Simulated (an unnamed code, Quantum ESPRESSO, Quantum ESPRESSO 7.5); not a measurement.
# Gate doping of W2COS MXene, 1 layer

How rigid are the bands of W2COS MXene, 1 layer under field-effect doping?

Main program and level: Quantum ESPRESSO 7.5; plane-wave DFT, PBE, GBRV ultrasoft pseudopotentials (geometry by the unnamed code with PAW datasets; geometry under PBE).

## 1. Set-up

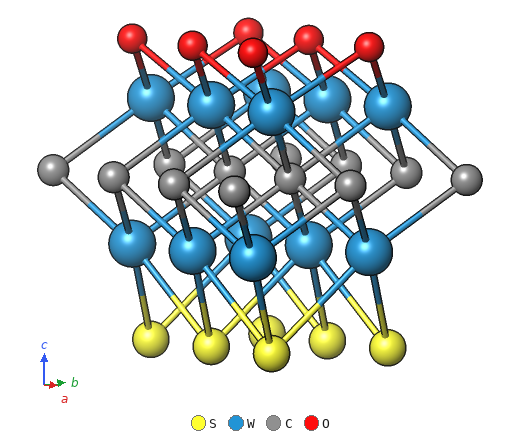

Start, viewed from the side, with the c axis up; sulfur yellow, tungsten blue, carbon grey, oxygen red. 3×2×1 cells are drawn. Some periodic images of atoms are drawn too.

The cell holds 5 atoms: 1 S, 2 W, 1 C and 1 O. Cell: a = 3.125 Å, b = 3.125 Å, c = 27.317 Å, α = 90.0°, β = 90.0°, γ = 120.0°. It derives from W2COS. Vacuum lies along c.

## 2. Geometry from the unnamed code

A relaxation in the unnamed code fixes the structure of this slab for the runs on it.

input.yaml reads:

```yaml
crystal:
  lattice:
    - [3.125408, 0.0, 0.0]
    - [-1.562704, 2.7066827252, 0.0]
    - [0.0, 0.0, 27.3172382404]
  atoms:
    - { symbol: S, position: [0.3333333333, 0.6666666667, 0.4026761382] }
    - { symbol: W, position: [0.6666666667, 0.3333333333, 0.4664395283] }
    - { symbol: C, position: [0.0, 0.0, 0.511583284] }
    - { symbol: W, position: [0.3333333333, 0.6666666667, 0.5567270397] }
    - { symbol: O, position: [0.6666666667, 0.3333333333, 0.5973238618] }
kpoints:
  mp_grid: { grid: [12, 12, 1] }
hamiltonian:
  xc: pbe
scf:
  occupations: { method: fermi_dirac, width: 0.05 }
  convergence: { dr2_threshold: 1.0e-08 }
efield:
  axis: 3
  dipole_correction: true
  ramp_position: 0.97
  ramp_width: 0.04
relax:
  f_tol: 0.01
  cell: { fix: [c, alpha, beta] }
output:
  write_potential: true
  write_density: true
  volumetric_format: npy
```

Command:

```bash
dft run input.yaml --threads 4 --pin off --max-ram 8192MiB --backend cpu --events-out ev --progress --plain --runs-dir out
```

Numbers of over 12 decimals in the logs are rounded to 6 here.

What it wrote:

```text
Warning: relax.cell: scf.convergence.dr2_threshold = 1e-8 eV is looser than the 5e-10 eV advised for a relaxation that steers and ends on the stress (1e-10 eV for each atom of the cell: 5). What an SCF threshold leaves in a stress goes as its square root, and in the free energy as the threshold itself, and one threshold admits the most on a small cell: [figures from the program's tests cut] Set scf.convergence.dr2_threshold to 5e-10 eV or tighter. The threshold is an SCF's pass mark: one that does not reach it within its budget of iterations ends unconverged, or closes short of it on a stop that the run arms, and scf.convergence.dr2_threshold's page says what that costs each kind of run
Engine: dft, aarch64-unknown-linux-gnu
Pseudopotentials: kind: paw
Pseudopotential: S, paw, valence charge 6, recommended cutoff 420 eV (normal), S.paw
Pseudopotential: W, paw, valence charge 14, recommended cutoff 420 eV (normal), W.paw
Pseudopotential: C, paw, valence charge 4, recommended cutoff 420 eV (normal), C.paw
Pseudopotential: O, paw, valence charge 6, recommended cutoff 420 eV (normal), O.paw
Functional definition: PBE
  parameter kappa = 0.804
  parameter beta = 0.066725
  exchange = pbe_x(kappa = kappa, mu = beta*pi^2/3)
  correlation = pbe_c(beta = beta)
Crystal: 5 atoms, lattice volume = 231.090 Å³
Basis set: ecut = 420 eV, 4507 PW (Γ), exchange–correlation on 48×48×384 points (8 copies of the dense FFT grid, shifted against one another)
Bands: 27, of which v1, the nominal top of the filled ones, is band 22 counted from 1 (21 counted from 0)
Symmetry: 6 space group operations
Space group: P3m1 (ITA 156), of the structure as read, at distance tolerance 6.1e-5 Å
k-points: 19 of 144 (time reversal used)
Non-local potential: S, projectors of the file, l = 0: 2, l = 1: 2, l = 2: 2
Non-local potential: W, projectors of the file, l = 0: 3, l = 1: 2, l = 2: 2, l = 3: 1
Non-local potential: C, projectors of the file, l = 0: 2, l = 1: 2, l = 2: 1
Non-local potential: O, projectors of the file, l = 0: 2, l = 1: 2, l = 2: 1
PAW form: soft (Blöchl's): semilocal exchange-correlation on the pseudo side does not see the compensation charge
PAW one-centre angular grid: S, 110 points (default); XC on 64 Gauss nodes
PAW one-centre angular grid: W, 590 points (default); XC on 64 Gauss nodes
PAW one-centre angular grid: C, 110 points (default); XC on 64 Gauss nodes
PAW one-centre angular grid: O, 110 points (default); XC on 64 Gauss nodes
Initial density: superposition of atomic densities (neutral atoms: chi_scale 0, normalization atom), corrected by the library's trained network
Initial wavefunctions: pseudopotential atomic-orbital guess
Functional: x = pbe(κ = 0.804, μ = 0.219515), c = pbe(β = 0.066725)
SCF iter   1: F=—  HF=-22489.990951 eV  |F-HF|=—  |Δ(HF+E_count)|=         —  Δρ=4.34e-3  dr2=4.56e-2  ethr=1.77e-3  p=-0.023 e·Å  D=-1.84e-2 V/Å  ΔV_dip=0.50 eV  dr2_dipole=9.91e-4  V_vac-E_F(+/−)=5.58/5.08 eV  ⟨swp⟩=9.8  Hψ=3166  notcnv=0
efield: sawtooth ramp at fractional position 0.9700 (set: `efield.ramp_position`, or a place that a band, a saddle search or an elastic batch's reference lends), width 0.0400; the density the first Hamiltonian is built on has a dipole p = -0.023 e·Å; the dipole correction subtracts the counter field D = -1.84e-2 V/Å, which shifts the + side's vacuum level by +0.50 eV against the − side's; the planar-averaged density in the ramp window peaks in size at 1.1e-6 e/Å³
preconditioner: auto → LDOS  [metal: Δε(μ)=0.111 eV  Ē_g=8.339 eV  σ=0.050 eV  W_gap=0.43  n_scr=16 (ndim 8)  ℏωp=12.9 eV  f_vac=0.692  D(μ)=2.63/eV (n_scr^D=12)  β→1.0]
SCF iter   2: F=—  HF=-22489.990360 eV  |F-HF|=—  |Δ(HF+E_count)|=   5.91e-4  Δρ=2.81e-3  dr2=2.35e-2  ethr=1.04e-4  p=-0.021 e·Å  D=-1.63e-2 V/Å  ΔV_dip=0.44 eV  dr2_dipole=7.36e-4  V_vac-E_F(+/−)=5.43/4.99 eV  ⟨swp⟩=2.0  Hψ=1026  notcnv=0
SCF iter   3: F=—  HF=-22489.987029 eV  |F-HF|=—  |Δ(HF+E_count)|=   3.33e-3  Δρ=6.13e-4  dr2=9.35e-4  ethr=5.33e-5  p=-0.024 e·Å  D=-1.91e-2 V/Å  ΔV_dip=0.52 eV  dr2_dipole=1.59e-5  V_vac-E_F(+/−)=5.49/4.96 eV  ⟨swp⟩=2.1  Hψ=875  notcnv=0
SCF iter   4: F=—  HF=-22489.986950 eV  |F-HF|=—  |Δ(HF+E_count)|=   7.91e-5  Δρ=1.24e-4  dr2=7.29e-5  ethr=2.13e-6  p=-0.024 e·Å  D=-1.90e-2 V/Å  ΔV_dip=0.52 eV  dr2_dipole=1.07e-5  V_vac-E_F(+/−)=5.48/4.96 eV  ⟨swp⟩=2.9  Hψ=888  notcnv=0
SCF iter   5: F=—  HF=-22489.986966 eV  |F-HF|=—  |Δ(HF+E_count)|=   1.58e-5  Δρ=3.15e-5  dr2=3.11e-6  ethr=1.66e-7  p=-0.024 e·Å  D=-1.91e-2 V/Å  ΔV_dip=0.52 eV  dr2_dipole=1.41e-7  V_vac-E_F(+/−)=5.48/4.96 eV  ⟨swp⟩=2.4  Hψ=771  notcnv=0
SCF iter   6: F=—  HF=-22489.986981 eV  |F-HF|=—  |Δ(HF+E_count)|=   1.52e-5  Δρ=1.09e-5  dr2=1.33e-6  ethr=7.06e-9  p=-0.024 e·Å  D=-1.91e-2 V/Å  ΔV_dip=0.52 eV  dr2_dipole=2.30e-7  V_vac-E_F(+/−)=5.48/4.96 eV  ⟨swp⟩=2.8  Hψ=1067  notcnv=0
SCF iter   7: F=—  HF=-22489.986981 eV  |F-HF|=—  |Δ(HF+E_count)|=   1.54e-7  Δρ=2.76e-6  dr2=1.54e-8  ethr=3.02e-9  p=-0.024 e·Å  D=-1.91e-2 V/Å  ΔV_dip=0.52 eV  dr2_dipole=4.01e-10  V_vac-E_F(+/−)=5.48/4.96 eV  ⟨swp⟩=1.9  Hψ=648  notcnv=0
SCF iter   8: F=-22489.986981 eV  HF=-22489.986981 eV  |F-HF|=2.85e-8  |Δ(HF+E_count)|=   1.20e-7  Δρ=7.61e-7  dr2=3.62e-9  ethr=2.27e-11  p=-0.024 e·Å  D=-1.91e-2 V/Å  ΔV_dip=0.52 eV  dr2_dipole=5.74e-10  V_vac-E_F(+/−)=5.48/4.96 eV  ⟨swp⟩=11.8  Hψ=4401  notcnv=0
SCF 1 converged in 8 iterations: F = -22489.986981 eV  dr2 = 3.62e-9
  greatest PAW one-centre occupation: 1.000 electrons in one spin orbital (limit 2), on the W atom at site 3 (counted from 0), in its partial waves of l = 0
relax step   1: F+E_penalty+E_count = -22489.98698123 eV  Δ(F+E_penalty+E_count) = +0.000e0 eV  max|allowed force component| = 1.852e0 eV/Å  Δτ_max = 0.0000 Å  P = -2.541 GPa  Ω = 231.090 Å³  fix = [c, alpha, beta]  reactions: c -4.386 GPa  (8 SCF iters, accepted)
Crystal: 5 atoms, lattice volume = 233.390 Å³
Initial density: handed on by an earlier stage of this run
Initial wavefunctions: those handed on with the density
iter 1 solved again at ethr=9.14e-4 eV; its pass at ethr=3.10e-3 eV (dr2=4.02e-1 eV) is discarded
SCF iter   1: F=—  HF=-22490.388168 eV  |F-HF|=—  |Δ(HF+E_count)|=         —  Δρ=1.14e-2  dr2=4.08e-1  ethr=9.14e-4  p=-0.025 e·Å  D=-1.91e-2 V/Å  ΔV_dip=0.52 eV  dr2_dipole=3.90e-2  V_vac-E_F(+/−)=5.62/5.10 eV  ⟨swp⟩=1.1  Hψ=3957  notcnv=0
[...]
relax step   4: F+E_penalty+E_count = -22490.36892227 eV  Δ(F+E_penalty+E_count) = -2.623e-2 eV  max|allowed force component| = 2.756e-1 eV/Å  Δτ_max = 0.0566 Å  P = -0.514 GPa  Ω = 240.261 Å³  energy of the carried Pulay correction = -5.024e-3 eV  fix = [c, alpha, beta]  reactions: c -0.581 GPa  (8 SCF iters, accepted)
[...]
relax step   5: F+E_penalty+E_count = -22490.37286368 eV  Δ(F+E_penalty+E_count) = -3.941e-3 eV  max|allowed force component| = 9.877e-2 eV/Å  Δτ_max = 0.0114 Å  P = +0.012 GPa  Ω = 239.306 Å³  energy of the carried Pulay correction = -4.511e-3 eV  fix = [c, alpha, beta]  reactions: c +0.003 GPa  (7 SCF iters, accepted)
[...]
relax step   6: F+E_penalty+E_count = -22490.37267458 eV  Δ(F+E_penalty+E_count) = +1.891e-4 eV  max|allowed force component| = 1.111e-1 eV/Å  Δτ_max = 0.0069 Å  P = +0.035 GPa  Ω = 239.403 Å³  energy of the carried Pulay correction = -4.563e-3 eV  fix = [c, alpha, beta]  (6 SCF iters, rejected (line search))
[...]
relax step   7: F+E_penalty+E_count = -22490.37307665 eV  Δ(F+E_penalty+E_count) = -2.130e-4 eV  max|allowed force component| = 1.271e-3 eV/Å  Δτ_max = 0.0022 Å  P = -0.006 GPa  Ω = 239.342 Å³  energy of the carried Pulay correction = -4.530e-3 eV  fix = [c, alpha, beta]  reactions: c -0.021 GPa  (6 SCF iters, accepted)
Initial wavefunctions: pseudopotential atomic-orbital guess (no wavefunctions were taken with the density)
iter 1 solved again at ethr=4.60e-7 eV; its pass at ethr=3.10e-3 eV (dr2=2.03e-4 eV) is discarded
SCF iter   1: F=—  HF=-22490.377628 eV  |F-HF|=—  |Δ(HF+E_count)|=         —  Δρ=1.52e-4  dr2=7.04e-6  ethr=4.60e-7  p=-0.039 e·Å  D=-2.96e-2 V/Å  ΔV_dip=0.81 eV  dr2_dipole=5.18e-8  V_vac-E_F(+/−)=5.75/4.94 eV  ⟨swp⟩=4.4  Hψ=4699  notcnv=0
efield: sawtooth ramp at fractional position 0.9700 (set: `efield.ramp_position`, or a place that a band, a saddle search or an elastic batch's reference lends), width 0.0400; the density the first Hamiltonian is built on has a dipole p = -0.039 e·Å; the dipole correction subtracts the counter field D = -2.96e-2 V/Å, which shifts the + side's vacuum level by +0.81 eV against the − side's; the planar-averaged density in the ramp window peaks in size at 2.6e-6 e/Å³
preconditioner: auto → LDOS  [metal: Δε(μ)=0.106 eV  Ē_g=8.515 eV  σ=0.050 eV  W_gap=0.43  n_scr=16 (ndim 8)  ℏωp=12.7 eV  f_vac=0.707  D(μ)=1.18/eV (n_scr^D=8)  β→1.0]
SCF iter   2: F=—  HF=-22490.378708 eV  |F-HF|=—  |Δ(HF+E_count)|=   1.08e-3  Δρ=6.66e-5  dr2=9.67e-6  ethr=1.60e-8  p=-0.039 e·Å  D=-2.96e-2 V/Å  ΔV_dip=0.81 eV  dr2_dipole=4.48e-7  V_vac-E_F(+/−)=5.75/4.94 eV  ⟨swp⟩=3.9  Hψ=1316  notcnv=0
SCF iter   3: F=—  HF=-22490.378707 eV  |F-HF|=—  |Δ(HF+E_count)|=   1.52e-6  Δρ=2.45e-5  dr2=2.24e-6  ethr=1.60e-8  p=-0.039 e·Å  D=-2.96e-2 V/Å  ΔV_dip=0.81 eV  dr2_dipole=2.75e-7  V_vac-E_F(+/−)=5.75/4.94 eV  ⟨swp⟩=2.0  Hψ=780  notcnv=0
SCF iter   4: F=—  HF=-22490.378706 eV  |F-HF|=—  |Δ(HF+E_count)|=   2.87e-7  Δρ=8.37e-6  dr2=1.88e-7  ethr=5.10e-9  p=-0.039 e·Å  D=-2.96e-2 V/Å  ΔV_dip=0.81 eV  dr2_dipole=9.25e-9  V_vac-E_F(+/−)=5.75/4.94 eV  ⟨swp⟩=2.1  Hψ=625  notcnv=0
SCF iter   5: F=-22490.378707 eV  HF=-22490.378707 eV  |F-HF|=5.82e-8  |Δ(HF+E_count)|=   4.35e-7  Δρ=1.45e-6  dr2=5.22e-9  ethr=2.27e-11  p=-0.039 e·Å  D=-2.96e-2 V/Å  ΔV_dip=0.81 eV  dr2_dipole=2.90e-11  V_vac-E_F(+/−)=5.75/4.94 eV  ⟨swp⟩=13.3  Hψ=5153  notcnv=0
SCF 8 converged in 5 iterations: F = -22490.378707 eV  dr2 = 5.22e-9
relax step   8: F+E_penalty+E_count = -22490.37870678 eV  Δ(F+E_penalty+E_count) = -5.630e-3 eV  max|allowed force component| = 1.592e-3 eV/Å  Δτ_max = 0.0000 Å  P = +0.027 GPa  Ω = 239.342 Å³  fix = [c, alpha, beta]  reactions: c -0.003 GPa  stress off target by 4.20e-2 GPa on what of the cell is left free  SCF on the basis re-selected at this cell (its energy is not comparable with the rows above)  (5 SCF iters)
basis re-selected at this cell: Δ(F+E_penalty+E_count) = -5.630e-3 eV, ΔP = +0.033 GPa vs the last step (what re-selecting the basis moved, of the pressure what is left beyond the Pulay correction that the steps carried, after the strain that the cell walked since its last selection, with what the two solves' SCF thresholds leave and, on support functions, any second-order correction that the steps lacked; it is no m [...]
WARN: The output density's exchange-correlation potential varies sharply where the density is thin. Do not read a vacuum level from v_tot or v_xc, or from such a field of the output density. On a cell that repeats whose density bears no net charge and no dipole along the vacuum's axis use v_es (v_loc + v_h of the components); under efield.dipole_correction with no amplitude use v_es + v_field, which holds any externa [...]
SCF converged after 5 iterations
Free energy (F): -22490.378707 eV
Harris-Foulkes:  -22490.378707 eV  (|F-HF|=5.82e-8)
Internal energy: -22490.368084 eV  (E = F + TS)
E sigma→0 (E₀):  -22490.373395 eV
Entropy (-TS):   -0.010623 eV (-2.125 meV/atom)
Fermi energy:    0.329319 eV
Dipole field:    D = -0.029581 V/Å  (p = -0.039126 e·Å, saw-weighted, corrected)
Work function:   Φ+ = 5.7519 eV   Φ− = 4.9439 eV
Levels:          The Fermi level and band energies are counted from a zero that moves with the ramp; work functions are not
--- Per-component energies (eV) ---
  E_band       = -958.602732
  E_kinetic    = 1273.614780
  E_local      = -59263.688778  (includes V_loc(G=0)·N_el)
  E_nonlocal   = 102.848383
  E_hartree    = 28971.980145
  E_xc         = -753.573443
  E_vxc        = -719.698503  (∫ρ·V_xc dr)
  E_paw        = -17981.585868  (= ΣΔE_a)
  E_vpaw       = -296.285220  (= ΣTr[D̂ρ^β])
  E_aug_tail   = 0.002300  (compensation charges beyond the density's cutoff)
  E_efield     = 0.000579  (sawtooth field / dipole correction)
  E_vefield    = 0.645428  (∫n·V_field dr)
  E_ewald      = 25160.033819
  E_smearing   = -0.010623  (= −TS)
  E_closure    = -0.000000  (closes the sum)
  Σ components = -22490.378707   (vs F -22490.378707, Δ=0.00e0)
--- Forces (eV/Å), atoms counted from 1 ---
  atom   1  S      0.00000000    -0.00000000     0.00096632
  atom   2  W      0.00000000    -0.00000000     0.00143048
  atom   3  C      0.00000000     0.00000000    -0.00137720
  atom   4  W     -0.00000000     0.00000000    -0.00160057
  atom   5  O      0.00000000    -0.00000000     0.00053773
  max |Σ_I F_I| component: 4.32e-5 eV/Å
--- Stress (GPa, compression-positive) ---
        0.042023       0.000000      -0.000000
        0.000000       0.042023       0.000000
       -0.000000       0.000000      -0.003436
  P = ⅓ Tr σ = 0.0269 GPa (0.269 kbar)
--- Band table (eV; the first three rows and the last of 19) ---
  k-point 0: bands = [... 18 lower, -2.2774, -2.2774, -0.9474, -0.9474, -0.7125, 0.9668, 0.9668, 1.4259, ... 1 higher]
  k-point 1: bands = [... 18 lower, -2.4419, -2.3661, -1.4258, -0.7622, -0.2897, 1.0328, 1.0972, 1.7180, ... 1 higher]
  k-point 2: bands = [... 18 lower, -2.5624, -2.3250, -1.9864, -0.5442, 0.1192, 1.0739, 1.5482, 2.0177, ... 1 higher]
  k-point 18: bands = [... 18 lower, -4.1516, -4.0243, -0.5763, -0.3291, -0.0122, 1.7195, 2.2419, 2.5771, ... 1 higher]
--- Relaxed structure (7 steps of the walk, 6 accepted, 1 SCFs on fresh bases) ---
  F+E_penalty+E_count = -22490.37870678 eV   max|allowed force component| = 1.592e-3 eV/Å   (the final SCF, on the basis selected at the relaxed cell)
  cell:  # Å, volume = 239.3417 Å³
    - [3.180721, 0, 0]
    - [-1.590360, 2.754585, 0]
    - [0, 0, 27.3172382404]
  atoms:
    - { symbol: S, position: [0.333333, 0.666667, 0.410309] }
    - { symbol: W, position: [0.666667, 0.333333, 0.470740] }
    - { symbol: C, position: [0, 0, 0.511662] }
    - { symbol: W, position: [0.333333, 0.666667, 0.550776] }
    - { symbol: O, position: [0.666667, 0.333333, 0.591264] }
```

Run time: 27 s. Hardware: 4 threads of Arm Neoverse V1, shared host; peak memory 0.58 GiB; 1.7 min of CPU time.

Relaxation path:

| step | energy less that of the first step (eV) | largest force component (eV/Å) | pressure (GPa) | volume (Å³) |
| --- | --- | --- | --- | --- |
| 1 | 0.0000 | 1.8516 | -2.54 | 231.09 |
| 2 | -0.3545 | 0.3671 | 1.40 | 233.39 |
| 3 | -0.3557 | 0.6404 | 0.42 | 242.55 |
| 4 | -0.3819 | 0.2756 | -0.51 | 240.26 |
| 5 | -0.3859 | 0.0988 | 0.01 | 239.31 |
| 6 | -0.3857 | 0.1111 | 0.03 | 239.40 |
| 7 | -0.3861 | 0.0013 | -0.01 | 239.34 |
| 8* | -0.3917 | 0.0016 | 0.03 | 239.34 |

Relaxation steps marked * repeat the geometry before them on a plane-wave basis chosen anew for their cell, so energy and pressure can jump there. Relaxation step 6 was tried and not accepted.

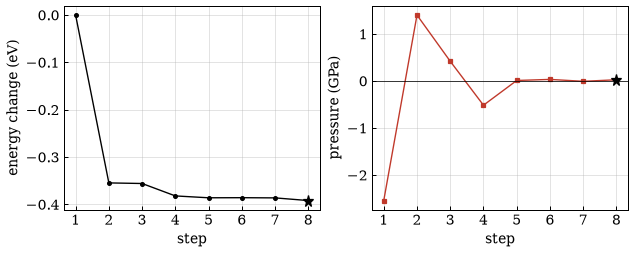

Energy and pressure along the relaxation. Stars mark steps on a basis chosen anew.

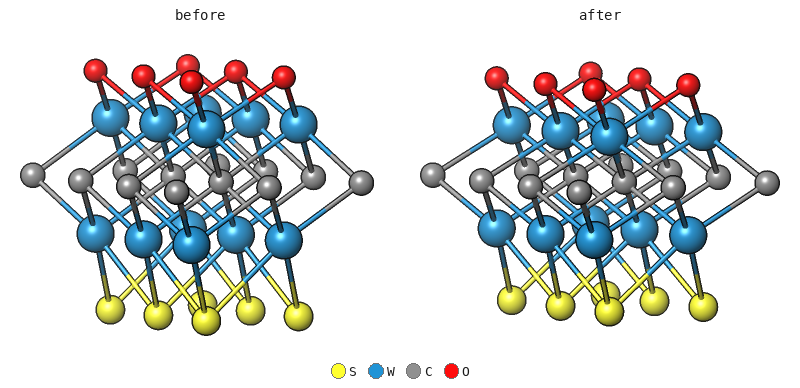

Before and after, at one scale.

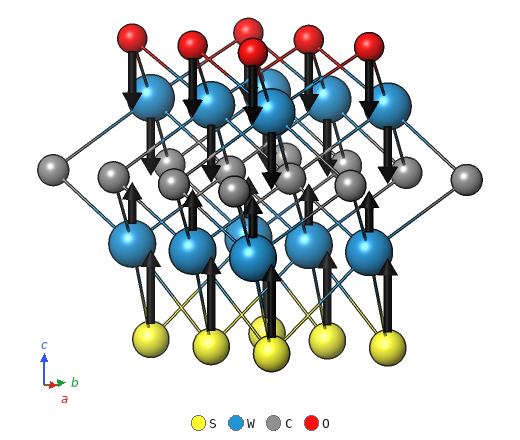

Displacements in the relaxation, exaggerated, measured against the changing cell; the longest in the cell stands for 0.21 Å. 3×2×1 cells are drawn. Some periodic images of atoms are drawn too.

| cell as run | before | after | change |
| --- | --- | --- | --- |
| a (Å) | 3.125 | 3.181 | +1.8 % |
| b (Å) | 3.125 | 3.181 | +1.8 % |

The atoms that moved most (Å, along periodic axes as changes of fractional coordinates times the final cell, across vacuum about the mean position):

| atom | dx | dy | dz | length |
| --- | --- | --- | --- | --- |
| S1 | 0.000 | 0.000 | 0.208 | 0.208 |
| O5 | 0.000 | 0.000 | -0.166 | 0.166 |
| W4 | 0.000 | 0.000 | -0.163 | 0.163 |
| W2 | 0.000 | 0.000 | 0.117 | 0.117 |

The relaxed structure:

```cif
data_structure
_symmetry_space_group_name_H-M 'P 1'
_symmetry_Int_Tables_number 1
_cell_length_a 3.1807
_cell_length_b 3.1807
_cell_length_c 27.3172
_cell_angle_alpha 90.000
_cell_angle_beta 90.000
_cell_angle_gamma 120.000
_cell_volume 239.34
loop_
_atom_site_label
_atom_site_type_symbol
_atom_site_fract_x
_atom_site_fract_y
_atom_site_fract_z
_atom_site_occupancy
S1 S 0.33333 0.66667 0.41031 1
W2 W 0.66667 0.33333 0.47074 1
C3 C 0.00000 0.00000 0.51166 1
W4 W 0.33333 0.66667 0.55078 1
O5 O 0.66667 0.33333 0.59126 1
```

Numbers from this step:

| Item | Value |
| --- | --- |
| free energy | -22490.3787 eV |
| energy at zero smearing | -22490.3734 eV |
| smearing term TS | 0.01062 eV |
| Fermi energy | 0.3293 eV |
| symmetry operations | 6 |
| work function of the upper face | 5.752 eV |
| work function of the lower face | 4.944 eV |
| dipole along the normal | -0.03913 e·Å |

(Part 1 of 9 ends here.)

[Logs are printed without paths, hosts, clocks, repeated set-up lines and the standing remarks that a program may print on its own settings, such as how far it seeks lower states.]

[Hosts, paths, dates, database ids (printed as entryN), source tags and the programs' standing remarks are cut or masked in the printed files.]

[Maps of the electrostatic potential energy from the unnamed code leave out the sawtooth potential of an applied field or a dipole correction, so their vacuum need not be flat; planar profiles and work functions include it.]
